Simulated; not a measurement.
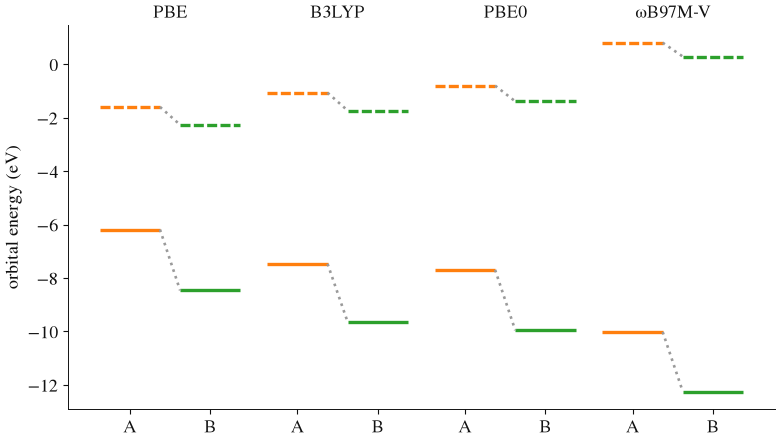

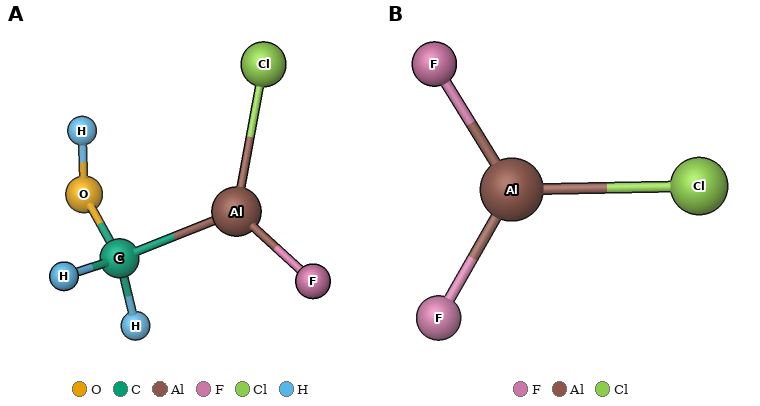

One change: A, CH₃AlClFO (SMILES O[CH2][Al]([F])[Cl]), becomes B, AlClF₂ (SMILES [F][Al]([F])[Cl]). CH₃O (bound through C) on Al is replaced by F. HOMO (solid) and LUMO (dashed) computed in def2-TZVPP at PBE0-D4/def2-TZVP geometries, both minima by their frequencies, gas phase. Empty levels above zero depend strongly on the basis.

Q: What does the change do to HOMO and LUMO?

A: PBE: the HOMO falls by 2.28 eV, the LUMO falls by 0.67 eV, and the separation goes from 4.59 to 6.20 eV. B3LYP: the HOMO falls by 2.18 eV, the LUMO falls by 0.67 eV, and the separation goes from 6.40 to 7.92 eV. PBE0: the HOMO falls by 2.26 eV, the LUMO falls by 0.59 eV, and the separation goes from 6.89 to 8.57 eV. ωB97M-V: the HOMO falls by 2.23 eV, the LUMO falls by 0.52 eV, and the separation goes from 10.83 to 12.54 eV.

Q: Do the functionals agree on the effect?

A: They agree on the direction for both levels; the HOMO shift lies between −2.28 and −2.18 eV and the LUMO shift between −0.67 and −0.52 eV, while the separations themselves differ by up to 6.3 eV between functionals.

Known limits of this run: one conformer of each flexible molecule.
